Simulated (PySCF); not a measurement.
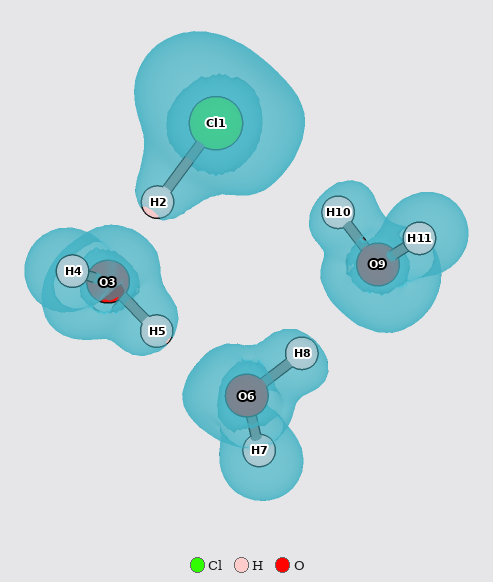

*HCl···H2O···H2O···H2O (SMILES Cl.O.O.O). Isosurface of the ELF at 0.75 (cyan), seen at a tilt. Core shells and regions of very low density are left out.*

Geometry: PBE0-D3(BJ)/def2-SVPD.

Level of theory: wB97M-D3(BJ)/def2-TZVPD, SCF density, gas phase (PySCF).

```xyz
11

Cl   -1.6430    0.4741   -1.2691
H    -1.1414   -0.8636   -1.3975
O    -0.6359   -2.1188   -1.6226
H     0.1437   -2.2762   -1.0806
H    -0.3403   -2.1284   -2.5818
O     0.0985   -1.8747   -4.1009
H    -0.3247   -2.3687   -4.8074
H    -0.0940   -0.9194   -4.2690
O    -0.6048    0.6922   -4.2268
H    -1.0035    0.8046   -3.3412
H    -0.0002    1.4302   -4.3388
```

**Describe the localisation domains.**

At this value the surface marks out one joined region spread over several atoms (Cl, H), in which their bonds and any lone pairs are merged and three joined regions spread over several atoms (H, O), in which their bonds and any lone pairs are merged.

Values along some short contacts:
O3···H2 (1.37 Å): the ELF climbs to about 0.90 towards the hydrogen, whose own shell it is. O–H (0.96 Å): the ELF climbs to about 1 towards the hydrogen (an ordinary covalent bond to hydrogen).

Cost: the PySCF run behind this (11 atoms in its input) needed 2.2 min of wall time on one thread of Intel Xeon 6975P-C, with a peak memory of 0.84 GiB. The host was shared with other jobs, which can slow a run.
